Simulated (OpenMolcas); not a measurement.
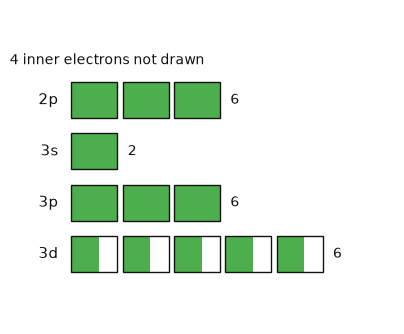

The outer shells of the leading configuration of the lowest level: a box for each of the 2l + 1 orbitals, shaded by the share of the shell that is filled, with the electron count at the right.

## Run report: Co³⁺ complex, multiconfigurational calculation (part 1 of 2)

- system: Co³⁺ with 6 ligands (F; octahedron, 1.92 Å), embedded in Cs2NaYF6 by model potentials and point charges, whose field is part of the energies.
- method: state-averaged CASSCF, active space 6 electrons in the shell 3d, basis ANO-RCC-VTZP on the metal and ANO-RCC-VDZP on the ligands, DKH2 scalar Hamiltonian, spin-orbit coupling by RASSI with atomic mean-field integrals (OpenMolcas)

### The program's output (extracts)
```
--- SEWARD ---
Basis set label: CO.ANO-RCC...6S5P3D2F1G.

      Electronic valence basis set:
      ------------------
      Associated Effective Charge  27.000000 au
      Associated Actual Charge     27.000000 au
      Nuclear Model: Point charge

      Shell  nPrim  nBasis  Cartesian Spherical Contaminant
         s      21       6        X
         p      15       5        X
         d      10       3                 X
         f       6       2                 X
         g       4       1                 X
                  Relativistic Douglas-Kroll-Hess integrals:
                    - DKH order of Hamiltonian: 2
                    - DKH order of Properties : 0
                  Atomic mean-field integrals
--- RASSCF ---
Wave function specifications:
      -----------------------------

      Number of closed shell electrons          78
      Number of electrons in active shells       6
      Max number of holes in RAS1 space          0
      Max nr of electrons in RAS3 space          0
      Number of inactive orbitals               39
      Number of active orbitals                  5
      Number of secondary orbitals             123
      Spin quantum number                      2.0
      State symmetry                             1
Orbital specifications:
      -----------------------

      Symmetry species                           1   2
                                                ag  au
      Frozen orbitals                            0   0
      Inactive orbitals                         18  21
      Active orbitals                            5   0
      RAS1 orbitals                              0   0
      RAS2 orbitals                              5   0
      RAS3 orbitals                              0   0
      Secondary orbitals                        61  62
      Deleted orbitals                           0   0
      Number of basis functions                 84  83
      Number of CSFs                             5
      Number of root(s) required                 5
      Iter CI   SX   CI       RASSCF       Energy    max ROT     max BLB   max BLB  Level Ln srch  Step   QN
          iter iter root      energy       change     param      element    value   shift minimum  type update
 Nr of preliminary CI iterations:   1
      Total energies have been shifted. Add                -1000.00 au
        1   1   13    0  -989.26011215    0.00E+00  -8.65E-02   21  27 1  4.63E-01*  1.53   0.00    SX    NO
        2   1   13    0  -990.19464552   -9.35E-01* -6.78E-02    9  22 2  1.28E-01*  1.06   0.00    SX    NO
        3   1   12    0  -990.33053175   -1.36E-01* -3.44E-02   21  24 2  5.06E-02*  0.92   0.00    SX    NO
        4   1   12    0  -990.34943297   -1.89E-02* -1.63E-02   21  24 2  2.62E-02*  0.88   0.00    SX    NO
        5   1   11    0  -990.35351614   -4.08E-03* -1.44E-02   21  24 2  1.45E-02*  0.87   1.95    LS   YES
        6   1   11    0  -990.35478170   -1.27E-03*  1.91E-03   19  25 1 -4.63E-03*  0.86   1.07    QN   YES
        7   1   10    0  -990.35500954   -2.28E-04*  1.45E-03    4  32 2 -3.37E-03*  0.86   1.77    LS   YES
        8   1   10    0  -990.35506250   -5.30E-05* -6.70E-04    4  32 2 -2.43E-03*  0.86   1.01    QN   YES
        9   1    9    0  -990.35508756   -2.51E-05* -6.10E-04    6  34 2  1.57E-03*  0.86   1.15    QN   YES
       10   1    8    0  -990.35509268   -5.11E-06* -1.91E-04    4  32 2  3.84E-04*  0.86   1.23    QN   YES
       11   1    7    0  -990.35509329   -6.18E-07* -4.59E-05    6  44 2  9.24E-05   0.86   1.26    QN   YES
       12   1    7    0  -990.35509334   -5.14E-08* -6.88E-05    6  34 2 -3.43E-05   0.86   2.50    LS   YES
       13   1    7    0  -990.35509329    5.79E-08* -4.00E-05    6  34 2 -1.05E-04*  0.86   0.17    LS   YES
       14   1    7    0  -990.35509334   -5.49E-08* -2.06E-05    6  34 2 -6.41E-05   0.86   1.43    QN   YES
       15   1    5    0  -990.35509335   -1.01E-08* -4.07E-06    6  34 2 -1.22E-05   0.86   1.16    QN   YES
       16   1    4    0  -990.35509335   -7.79E-10   2.70E-06   18  33 1 -4.93E-06   0.86   2.50    QN   YES
      Convergence after 16 iterations
       17   1    4    0  -990.35509335   -1.33E-10   2.70E-06    6  34 2  1.66E-06   0.86   2.50    QN   YES
      Natural orbitals and occupation numbers for root  1
      sym 1:   1.000000   1.000000   1.000000   2.000000   1.000000
      Natural orbitals and occupation numbers for root  2
      sym 1:   1.000000   2.000000   1.000000   1.000000   1.000000
      Natural orbitals and occupation numbers for root  3
      sym 1:   2.000000   1.000000   1.000000   1.000000   1.000000
::    RASSCF root number  1 Total energy:  -1990.37410225
::    RASSCF root number  2 Total energy:  -1990.37410225
::    RASSCF root number  3 Total energy:  -1990.37410225
::    RASSCF root number  4 Total energy:  -1990.32658000
::    RASSCF root number  5 Total energy:  -1990.32658000
--- RASSCF ---
Wave function specifications:
      -----------------------------

      Number of closed shell electrons          78
      Number of electrons in active shells       6
      Max number of holes in RAS1 space          0
      Max nr of electrons in RAS3 space          0
      Number of inactive orbitals               39
      Number of active orbitals                  5
      Number of secondary orbitals             123
      Spin quantum number                      1.0
      State symmetry                             1
Orbital specifications:
      -----------------------

      Symmetry species                           1   2
                                                ag  au
      Frozen orbitals                            0   0
      Inactive orbitals                         18  21
      Active orbitals                            5   0
      RAS1 orbitals                              0   0
      RAS2 orbitals                              5   0
      RAS3 orbitals                              0   0
      Secondary orbitals                        61  62
      Deleted orbitals                           0   0
      Number of basis functions                 84  83
      Number of CSFs                            45
      Number of root(s) required                45
      Iter CI   SX   CI       RASSCF       Energy    max ROT     max BLB   max BLB  Level Ln srch  Step   QN
          iter iter root      energy       change     param      element    value   shift minimum  type update
 Nr of preliminary CI iterations:   1
      Total energies have been shifted. Add                -1000.00 au
        1   1    9    0  -990.18789762    0.00E+00   1.48E-02   19  25 1 -2.06E-02*  0.88   0.00    SX    NO
        2   1   10    0  -990.18974877   -1.85E-03* -1.05E-02   11  21 1  9.26E-03*  0.89   0.00    SX    NO
        3   1   10    0  -990.19028542   -5.37E-04*  5.26E-03   19  25 1 -4.73E-03*  0.88   0.00    SX    NO
        4   1    9    0  -990.19045930   -1.74E-04*  3.48E-03   11  21 1  3.08E-03*  0.88   0.00    SX    NO
        5   1    9    0  -990.19051813   -5.88E-05*  4.52E-03   11  21 1  1.68E-03*  0.88   2.32    LS   YES
        6   1    9    0  -990.19054623   -2.81E-05* -3.71E-04    9  33 2  2.17E-03*  0.88   1.02    QN   YES
        7   1    8    0  -990.19054941   -3.19E-06* -1.13E-04    9  33 2 -5.80E-04*  0.88   0.78    QN   YES
        8   1    7    0  -990.19054993   -5.11E-07* -8.55E-05   10  24 1 -2.22E-04*  0.88   1.30    QN   YES
        9   1    6    0  -990.19054999   -6.87E-08* -1.28E-04   10  24 1 -1.03E-04*  0.88   2.50    LS   YES
       10   1    7    0  -990.19054994    4.91E-08*  6.63E-05   21  27 1 -1.58E-04*  0.88   0.26    LS   YES
       11   1    6    0  -990.19055000   -5.10E-08*  1.85E-05   21  27 1 -8.68E-05   0.88   1.40    QN   YES
       12   1    5    0  -990.19055001   -1.17E-08*  8.38E-06   10  24 1 -2.23E-05   0.88   1.21    QN   YES
       13   1    5    0  -990.19055001   -8.65E-10   4.67E-06   10  24 1 -8.41E-06   0.88   1.51    QN   YES
      Convergence after 13 iterations
       14   1    5    0  -990.19055001   -9.64E-11   4.67E-06    9  33 2 -2.25E-06   0.88   1.51    QN   YES
      Natural orbitals and occupation numbers for root  1
      sym 1:   1.043853   1.932770   0.053896   1.932750   1.036731
      Natural orbitals and occupation numbers for root  2
      sym 1:   1.932721   1.043883   0.053929   1.932770   1.036698
      Natural orbitals and occupation numbers for root  3
      sym 1:   1.932715   1.932770   1.036691   1.043889   0.053935
::    RASSCF root number  1 Total energy:  -1990.30374878
::    RASSCF root number  2 Total energy:  -1990.30374878
::    RASSCF root number  3 Total energy:  -1990.30374878
::    RASSCF root number  4 Total energy:  -1990.28329347
::    RASSCF root number  5 Total energy:  -1990.28329347
::    RASSCF root number  6 Total energy:  -1990.28329347
::    RASSCF root number  7 Total energy:  -1990.26219771
::    RASSCF root number  8 Total energy:  -1990.26219771
::    RASSCF root number  9 Total energy:  -1990.26219771
::    RASSCF root number 10 Total energy:  -1990.25162287
::    RASSCF root number 11 Total energy:  -1990.25162287
::    RASSCF root number 12 Total energy:  -1990.25162287
::    RASSCF root number 13 Total energy:  -1990.24208290
::    RASSCF root number 14 Total energy:  -1990.24208290
::    RASSCF root number 15 Total energy:  -1990.24203485
::    RASSCF root number 16 Total energy:  -1990.24203485
::    RASSCF root number 17 Total energy:  -1990.24203485
::    RASSCF root number 18 Total energy:  -1990.21914322
::    RASSCF root number 19 Total energy:  -1990.21914322
::    RASSCF root number 20 Total energy:  -1990.21914322
::    RASSCF root number 21 Total energy:  -1990.21331278
::    RASSCF root number 22 Total energy:  -1990.20766107
::    RASSCF root number 23 Total energy:  -1990.20766107
::    RASSCF root number 24 Total energy:  -1990.20713010
::    RASSCF root number 25 Total energy:  -1990.20713010
::    RASSCF root number 26 Total energy:  -1990.20713010
::    RASSCF root number 27 Total energy:  -1990.18875433
::    RASSCF root number 28 Total energy:  -1990.18428716
::    RASSCF root number 29 Total energy:  -1990.18428716
::    RASSCF root number 30 Total energy:  -1990.18428716
--- RASSCF ---
Wave function specifications:
      -----------------------------

      Number of closed shell electrons          78
      Number of electrons in active shells       6
      Max number of holes in RAS1 space          0
      Max nr of electrons in RAS3 space          0
      Number of inactive orbitals               39
      Number of active orbitals                  5
      Number of secondary orbitals             123
      Spin quantum number                      0.0
      State symmetry                             1
Orbital specifications:
      -----------------------

      Symmetry species                           1   2
                                                ag  au
      Frozen orbitals                            0   0
      Inactive orbitals                         18  21
      Active orbitals                            5   0
      RAS1 orbitals                              0   0
      RAS2 orbitals                              5   0
      RAS3 orbitals                              0   0
      Secondary orbitals                        61  62
      Deleted orbitals                           0   0
      Number of basis functions                 84  83
      Number of CSFs                            50
      Number of root(s) required                50
      Iter CI   SX   CI       RASSCF       Energy    max ROT     max BLB   max BLB  Level Ln srch  Step   QN
          iter iter root      energy       change     param      element    value   shift minimum  type update
 Nr of preliminary CI iterations:   1
      Total energies have been shifted. Add                -1000.00 au
        1   1    9    0  -990.10970186    0.00E+00   6.13E-03   19  25 1 -9.25E-03*  0.87   0.00    SX    NO
        2   1   10    0  -990.11022995   -5.28E-04* -4.29E-03   11  21 1  3.78E-03*  0.87   0.00    SX    NO
        3   1    9    0  -990.11039812   -1.68E-04*  2.21E-03   19  25 1 -2.40E-03*  0.87   0.00    SX    NO
        4   1    9    0  -990.11045663   -5.85E-05*  1.47E-03   11  21 1  1.30E-03*  0.87   0.00    SX    NO
        5   1    9    0  -990.11047770   -2.11E-05*  2.16E-03   19  25 1 -7.27E-04*  0.87   2.48    LS   YES
        6   1    8    0  -990.11048899   -1.13E-05* -1.66E-04    9  34 2  1.21E-03*  0.87   0.98    QN   YES
        7   1    8    0  -990.11048994   -9.49E-07* -6.13E-05    9  34 2 -3.60E-04*  0.87   0.77    QN   YES
        8   1    7    0  -990.11049013   -1.85E-07* -5.90E-05   10  24 1 -1.47E-04*  0.87   1.38    QN   YES
        9   1    6    0  -990.11049015   -2.70E-08* -8.84E-05   10  24 1 -6.71E-05   0.87   2.50    LS   YES
       10   1    6    0  -990.11049013    2.02E-08* -4.58E-05    9  34 2  8.63E-05   0.87   0.26    LS   YES
       11   1    6    0  -990.11049015   -2.09E-08*  1.05E-05    9  34 2  5.56E-05   0.87   1.39    QN   YES
       12   1    5    0  -990.11049016   -5.24E-09  -5.56E-06   10  24 1 -1.31E-05   0.87   1.24    QN   YES
      Convergence after 12 iterations
       13   1    5    0  -990.11049016   -5.33E-10  -5.56E-06   10  24 1 -4.22E-06   0.87   1.24    QN   YES
      Natural orbitals and occupation numbers for root  1
      sym 1:   1.959245   1.959245   0.061133   1.959245   0.061133
      Natural orbitals and occupation numbers for root  2
      sym 1:   1.072566   1.971691   0.934906   1.902661   0.118175
      Natural orbitals and occupation numbers for root  3
      sym 1:   1.971682   1.902599   0.118245   1.072639   0.934835
::    RASSCF root number  1 Total energy:  -1990.29401486
::    RASSCF root number  2 Total energy:  -1990.25556246
::    RASSCF root number  3 Total energy:  -1990.25556246
::    RASSCF root number  4 Total energy:  -1990.25556246
::    RASSCF root number  5 Total energy:  -1990.22109830
::    RASSCF root number  6 Total energy:  -1990.22109830
::    RASSCF root number  7 Total energy:  -1990.22109830
::    RASSCF root number  8 Total energy:  -1990.20611483
::    RASSCF root number  9 Total energy:  -1990.20611483
::    RASSCF root number 10 Total energy:  -1990.19960467
::    RASSCF root number 11 Total energy:  -1990.19434171
::    RASSCF root number 12 Total energy:  -1990.19434171
::    RASSCF root number 13 Total energy:  -1990.19434171
::    RASSCF root number 14 Total energy:  -1990.18336863
::    RASSCF root number 15 Total energy:  -1990.18336863
::    RASSCF root number 16 Total energy:  -1990.18336863
::    RASSCF root number 17 Total energy:  -1990.18084859
::    RASSCF root number 18 Total energy:  -1990.16016096
::    RASSCF root number 19 Total energy:  -1990.16016096
::    RASSCF root number 20 Total energy:  -1990.16016096
::    RASSCF root number 21 Total energy:  -1990.15743478
::    RASSCF root number 22 Total energy:  -1990.15743478
::    RASSCF root number 23 Total energy:  -1990.15071439
::    RASSCF root number 24 Total energy:  -1990.15071439
::    RASSCF root number 25 Total energy:  -1990.15071439
::    RASSCF root number 26 Total energy:  -1990.13137621
::    RASSCF root number 27 Total energy:  -1990.11520368
::    RASSCF root number 28 Total energy:  -1990.11520368
::    RASSCF root number 29 Total energy:  -1990.11502350
::    RASSCF root number 30 Total energy:  -1990.10248131
```

(Continued in part 2.) Outcome of the run: converged.

The OpenMolcas run behind this (15 atoms in its input) took 31 s on one thread of AMD EPYC 9R45 (Zen 5). Command: `OMP_NUM_THREADS=1 MOLCAS_MEM=2457 MOLCAS_PROJECT=a pymolcas a.inp > a.log`. The host was shared with other jobs.
